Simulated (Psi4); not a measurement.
# Excited-state calculation, with input and output: BBr2Cl

System: BBr2Cl, SMILES ClB(Br)Br.
Method: TDHF/def2-TZVP, RHF (Psi4 1.11).

The geometry comes from this level: PBE0-D4/def2-TZVP.

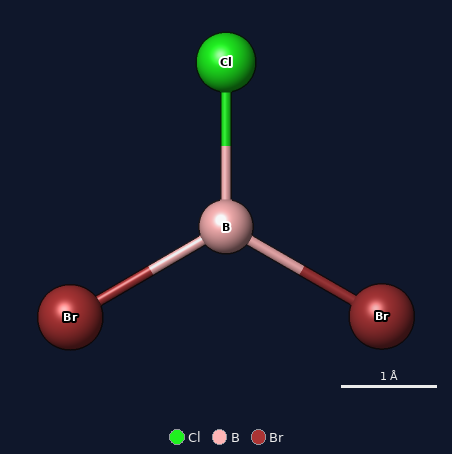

The input geometry (ball-and-stick view, seen on its broad side).

**Results in brief**

- outcome: converged
- total energy: −5629.146203 hartree
- basis functions: 164
- HOMO: −11.41 eV
- LUMO: 1.73 eV
- dipole moment: 0.08 D
- lowest excitation: 6.67 eV
- hardware: 1 thread of Intel Xeon @ 2.70GHz, 189 GiB of memory available, shared host
- wall time: 24 s
- peak memory: 0.44 GiB

**The input (bbr2cl.dat)**
```python
memory 1600 mb

molecule {
  Cl    -0.203300    -1.644940     0.633550
  B     -0.004820    -0.039040     0.015030
  Br     1.283490     1.123730     0.785650
  Br    -1.075360     0.560270    -1.434250
  units angstrom
  symmetry c1
}

set basis def2-TZVP
set puream true
set scf_type df
set save_jk true

from psi4.driver.procrouting.response.scf_response import tdscf_excitations
e, wfn = energy('scf', return_wfn=True)
states = tdscf_excitations(wfn, states=4, tda=False)
```

Run as:
```bash
psi4 bbr2cl.dat bbr2cl.out -n 1
```

**What the program printed**
```
Psi4 1.11 release

   => Loading Basis Set <=

    Name: DEF2-TZVP
    Role: ORBITAL
    Keyword: BASIS

         ---------------------------------------------------------
                                   SCF
                              RHF Reference
                        1 Threads,   1525 MiB Core
         ---------------------------------------------------------

  ==> Geometry <==

    Molecular point group: c1
    Full point group: C1

    Geometry (in Angstrom), charge = 0, multiplicity = 1:

       Center              X                  Y                   Z               Mass
    ------------   -----------------  -----------------  -----------------  -----------------
         CL          -0.248748316274    -2.012661090336     0.775180748027    34.968852682000
         B           -0.050268316274    -0.406761090336     0.156660748027    11.009305360000
         BR           1.238041683726     0.756008909664     0.927280748027    78.918337600000
         BR          -1.120808316274     0.192548909664    -1.292619251973    78.918337600000

  Running in c1 symmetry.

  Rotational constants: A =      0.08094  B =      0.03952  C =      0.02656 [cm^-1]
  Rotational constants: A =   2426.66049  B =   1184.83802  C =    796.12371 [MHz]
  Nuclear repulsion =  520.816737110010990

  Charge       = 0
  Multiplicity = 1
  Electrons    = 92
  Nalpha       = 46
  Nbeta        = 46

  ==> Algorithm <==

  SCF Algorithm Type is DF.
  DIIS enabled.
  MOM disabled.
  Fractional occupation disabled.
  Guess Type is SAD.
  Energy threshold   = 1.00e-06
  Density threshold  = 1.00e-06
  Integral threshold = 1.00e-12

  ==> Primary Basis <==

  Basis Set: DEF2-TZVP
    Blend: DEF2-TZVP
    Number of shells: 56
    Number of basis functions: 164
    Number of Cartesian functions: 188
    Spherical Harmonics?: true
    Max angular momentum: 3

   => Loading Basis Set <=

    Name: (DEF2-TZVP AUX)
    Role: JKFIT
    Keyword: DF_BASIS_SCF

  ==> Integral Setup <==

  DFHelper Memory: AOs need 0.151 GiB; user supplied 1.118 GiB.
  SCF_SUBTYPE=INCORE selected. In-core MEM_DF algorithm will be used.
  Using in-core AOs.

  ==> MemDFJK: Density-Fitted J/K Matrices <==

    J tasked:                   Yes
    K tasked:                   Yes
    wK tasked:                   No
    Memory [MiB]:              1144
    Algorithm:                 Core
    Schwarz Cutoff:           1E-12
    Mask sparsity (%):       5.0119
    Fitting Condition:        1E-10

   => Auxiliary Basis Set <=

  Basis Set: (DEF2-TZVP AUX)
    Blend: DEF2-UNIVERSAL-JKFIT
    Number of shells: 183
    Number of basis functions: 735
    Number of Cartesian functions: 986
    Spherical Harmonics?: true
    Max angular momentum: 5

  Minimum eigenvalue in the overlap matrix is 1.1150864591E-03.
  Reciprocal condition number of the overlap matrix is 2.0928754051E-04.
    Using symmetric orthogonalization.

  ==> Pre-Iterations <==

  SCF Guess: Superposition of Atomic Densities via on-the-fly atomic UHF (no occupation information).

   -------------------------
    Irrep   Nso     Nmo
   -------------------------
     A        164     164
   -------------------------
    Total     164     164
   -------------------------

  ==> Iterations <==

                           Total Energy        Delta E     RMS |[F,P]|

   @DF-RHF iter SAD: -5625.65237100865579   -5.62565e+03   0.00000e+00
   @DF-RHF iter   1: -5628.70871590566185   -3.05634e+00   1.04442e-02 ADIIS/DIIS
   @DF-RHF iter   2: -5629.01074285235700   -3.02027e-01   5.91189e-03 ADIIS/DIIS
   @DF-RHF iter   3: -5629.14374722193315   -1.33004e-01   3.62264e-04 ADIIS/DIIS
   @DF-RHF iter   4: -5629.14568177661295   -1.93455e-03   1.33290e-04 ADIIS/DIIS
   @DF-RHF iter   5: -5629.14613489134172   -4.53115e-04   3.87525e-05 DIIS
   @DF-RHF iter   6: -5629.14619848439816   -6.35931e-05   1.03131e-05 DIIS
   @DF-RHF iter   7: -5629.14620286428362   -4.37989e-06   2.29108e-06 DIIS
   @DF-RHF iter   8: -5629.14620304752680   -1.83243e-07   5.65968e-07 DIIS
  Energy and wave function converged.

  ==> Post-Iterations <==

    Orbital Energies [Eh]
    ---------------------

    Doubly Occupied:

       1A   -490.040804     2A   -490.040803     3A   -104.860875
       4A    -65.183665     5A    -65.183665     6A    -58.538439
       7A    -58.538433     8A    -58.537835     9A    -58.537834
      10A    -58.537539    11A    -58.537535    12A    -10.590928
      13A     -9.857511    14A     -9.857505    15A     -8.057637
      16A     -8.056514    17A     -8.056306    18A     -7.771716
      19A     -7.468277    20A     -7.468273    21A     -7.464305
      22A     -7.464303    23A     -7.463084    24A     -7.463082
      25A     -3.210478    26A     -3.210473    27A     -3.208556
      28A     -3.208550    29A     -3.207007    30A     -3.206994
      31A     -3.202226    32A     -3.202215    33A     -3.202130
      34A     -3.202121    35A     -1.154041    36A     -1.060994
      37A     -1.031157    38A     -0.685840    39A     -0.582924
      40A     -0.575039    41A     -0.532664    42A     -0.469878
      43A     -0.459102    44A     -0.452087    45A     -0.436167
      46A     -0.419290

    Virtual:

      47A      0.063415    48A      0.128835    49A      0.158993
      50A      0.194683    51A      0.205089    52A      0.217287
      53A      0.224644    54A      0.250768    55A      0.321962
      56A      0.340011    57A      0.351837    58A      0.362640
      59A      0.378644    60A      0.389020    61A      0.394309
      62A      0.400592    63A      0.400860    64A      0.447911
      65A      0.449599    66A      0.490489    67A      0.509695
      68A      0.513104    69A      0.550685    70A      0.568523
      71A      0.606142    72A      0.673068    73A      0.692973
      74A      0.700208    75A      0.724121    76A      0.743822
      77A      0.764914    78A      0.800154    79A      0.842898
      80A      0.916074    81A      0.972346    82A      0.973609
      83A      1.041085    84A      1.132697    85A      1.158993
      86A      1.177682    87A      1.208613    88A      1.218470
      89A      1.346444    90A      1.365063    91A      1.464119
      92A      1.504556    93A      1.549226    94A      1.558096
      95A      1.568786    96A      1.591668    97A      1.595210
      98A      1.605908    99A      1.609333   100A      1.623408
     101A      1.769841   102A      1.777594   103A      1.779918
     104A      1.783744   105A      1.791732   106A      1.803990
     107A      1.842805   108A      1.876486   109A      1.878844
     110A      1.904175   111A      1.905672   112A      1.916822
     113A      1.944801   114A      1.947033   115A      1.948905
     116A      1.992416   117A      1.995488   118A      2.055270
     119A      2.055583   120A      2.061481   121A      2.124325
     122A      2.129850   123A      2.142068   124A      2.188528
     125A      2.208089   126A      2.262012   127A      2.347297
     128A      2.351366   129A      2.362811   130A      2.372223
     131A      2.423613   132A      2.486571   133A      2.516427
     134A      2.518287   135A      2.557260   136A      2.661062
     137A      2.690359   138A      2.767566   139A      2.812989
     140A      2.870987   141A      2.942082   142A      2.989237
     143A      3.054229   144A      3.102321   145A      3.227039
     146A      3.472184   147A      3.590668   148A      4.418730
     149A      4.434608   150A      4.438848   151A      4.455876
     152A      4.539382   153A      4.549248   154A      4.549321
     155A      4.696648   156A      4.708985   157A      4.746833
     158A      8.112298   159A      8.147514   160A     11.507095
     161A     11.587048   162A     12.020854   163A     14.861175
     164A     25.937240

    Final Occupation by Irrep:
              A
    DOCC [    46 ]
    NA   [    46 ]
    NB   [    46 ]

  @DF-RHF Final Energy: -5629.14620304752680

   => Energetics <=

    Nuclear Repulsion Energy =            520.8167371100109904
    One-Electron Energy =               -8872.9329580718258512
    Two-Electron Energy =                2722.9700179142873822
    Total Energy =                      -5629.1462030475267966

Computation Completed

Properties will be evaluated at   0.000000,   0.000000,   0.000000 [a0]

Properties computed using the SCF density matrix

 Multipole Moments:

 ------------------------------------------------------------------------------------
     Multipole            Electronic (a.u.)      Nuclear  (a.u.)        Total (a.u.)
 ------------------------------------------------------------------------------------

 L = 1.  Multiply by 2.5417464519 to convert [e a0] to [Debye]
 Dipole X            :          0.7084613           -0.7122285           -0.0037672
 Dipole Y            :          5.7322437           -5.7627582           -0.0305145
 Dipole Z            :         -2.2077848            2.2195378            0.0117530
 Magnitude           :                                                    0.0329159

 ------------------------------------------------------------------------------------

	total time  =          4 seconds =       0.07 minutes

******************************************************************************************
**********                               WARNING                                **********
**********       The names of excited state variables changed between 1.5       **********
**********     and 1.6. For a quick solution, remove the symmetry specifier     **********
**********   from the variable name. For full details, see 'Notes on Psivars'   **********
**********                        in the documentation.                         **********
******************************************************************************************

         ---------------------------------------------------------
                         TDSCF excitation energies
         ---------------------------------------------------------

  ==> Options <==

     Residual threshold  : 1.0000e-04
     Initial guess       : denominators
     Reference           : RHF
     Solver type         : RPA (Hamiltonian)

  ==> Requested Excitations <==

      4 singlet states with A symmetry

  ==> Seeking the lowest 4 singlet states with A symmetry

                        Generalized Hamiltonian Solver

  ==> Options <==

    Max number of iterations        = 60
    Eigenvector tolerance           = 1.0000e-04
    Max number of expansion vectors = 800

  => Iterations <=
                              Max[D[value]]     Max[|R|]   # vectors
  HamiltonianSolver iter   1:   3.00884e-01  2.39830e-01     16
  HamiltonianSolver iter   2:   2.08645e-02  1.09463e-01     24
  HamiltonianSolver iter   3:   2.05349e-03  5.28977e-02     32
  HamiltonianSolver iter   4:   3.07545e-04  1.57327e-02     40
  HamiltonianSolver iter   5:   4.29317e-05  6.55881e-03     48
  HamiltonianSolver iter   6:   7.22049e-06  2.82812e-03     56
  HamiltonianSolver iter   7:   1.21074e-06  1.09648e-03     64
  HamiltonianSolver iter   8:   1.25452e-07  3.77325e-04     70
  HamiltonianSolver iter   9:   1.56323e-08  1.47785e-04     72
  HamiltonianSolver iter  10:   1.36479e-09  6.12153e-05     74      Converged

******************************************************************************************
**********                               WARNING                                **********
**********  Length-gauge rotatory strengths are **NOT** gauge-origin invariant  **********
******************************************************************************************

                                    Excitation Energy         Total Energy        Oscillator Strength             Rotatory Strength
     #   Sym: GS->ES (Trans)        au              eV              au          au (length)    au (velocity)    au (length)    au (velocity)
    ---- -------------------- --------------- --------------- --------------- --------------- --------------- --------------- ---------------
     1        A->A (1 A)       0.24513         6.67030        -5628.90107      0.0000          0.0000         -0.0000         -0.0000
     2        A->A (1 A)       0.26957         7.33547        -5628.87663      0.0003          0.0003          0.0000          0.0000
     3        A->A (1 A)       0.27040         7.35797        -5628.87580      0.0000          0.0000          0.0000          0.0000
     4        A->A (1 A)       0.27761         7.55407        -5628.86860      0.1463          0.1419         -0.0000         -0.0000

Contributing excitations and de-excitations
Only contributions with abs(coeff) > 1.00e-01 will be printed:

Excited State    1 (1 A):   0.24513 au   185.87 nm f = 0.0000
  Sums of squares: Xssq =  1.001551e+00; Yssq =  1.551441e-03; Xssq - Yssq =  1.000000e+00
     46a  ->  47a     0.985880 (97.196%)

Excited State    2 (1 A):   0.26957 au   169.02 nm f = 0.0003
  Sums of squares: Xssq =  1.001968e+00; Yssq =  1.967661e-03; Xssq - Yssq =  1.000000e+00
     44a  ->  47a     0.978303 (95.708%)

Excited State    3 (1 A):   0.27040 au   168.50 nm f = 0.0000
  Sums of squares: Xssq =  1.002974e+00; Yssq =  2.974018e-03; Xssq - Yssq =  1.000000e+00
     42a  ->  47a     0.975985 (95.255%)
     42a  ->  52a    -0.102131 ( 1.043%)

Excited State    4 (1 A):   0.27761 au   164.13 nm f = 0.1463
  Sums of squares: Xssq =  1.004108e+00; Yssq =  4.107975e-03; Xssq - Yssq =  1.000000e+00
     42a  ->  49a     0.113645 ( 1.292%)
     45a  ->  47a     0.964813 (93.086%)

******************************************************************************************
**********                               WARNING                                **********
**********       The names of excited state variables changed between 1.5       **********
**********     and 1.6. For a quick solution, remove the symmetry specifier     **********
**********   from the variable name. For full details, see 'Notes on Psivars'   **********
**********                        in the documentation.                         **********
******************************************************************************************

    Psi4 run time: 0:00:22.69
```

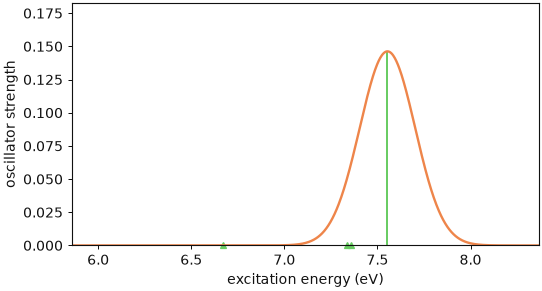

Computed excitations as sticks (degenerate states added up, dark ones marked on the axis), with a Gaussian envelope of 0.35 eV full width at half maximum, scaled to the tallest. Of the 4 states the lowest lies at 6.67 eV (f = 0.000); the strongest line is at 7.55 eV, or 164 nm (f = 0.146).

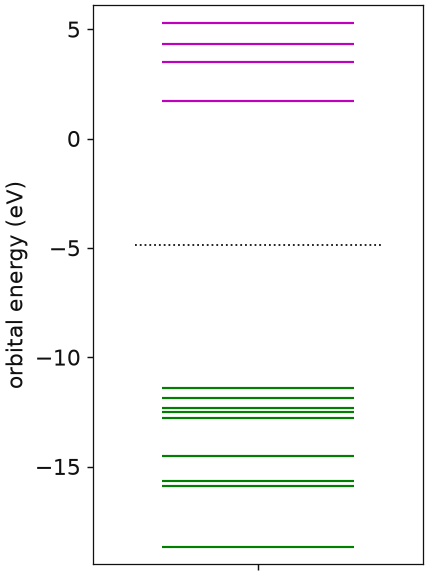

Orbital energies near the frontier; the dotted line parts filled from empty levels, and levels within 0.02 eV of each other stand side by side. Highest filled −11.41 eV, lowest empty 1.73 eV, 13.14 eV apart.
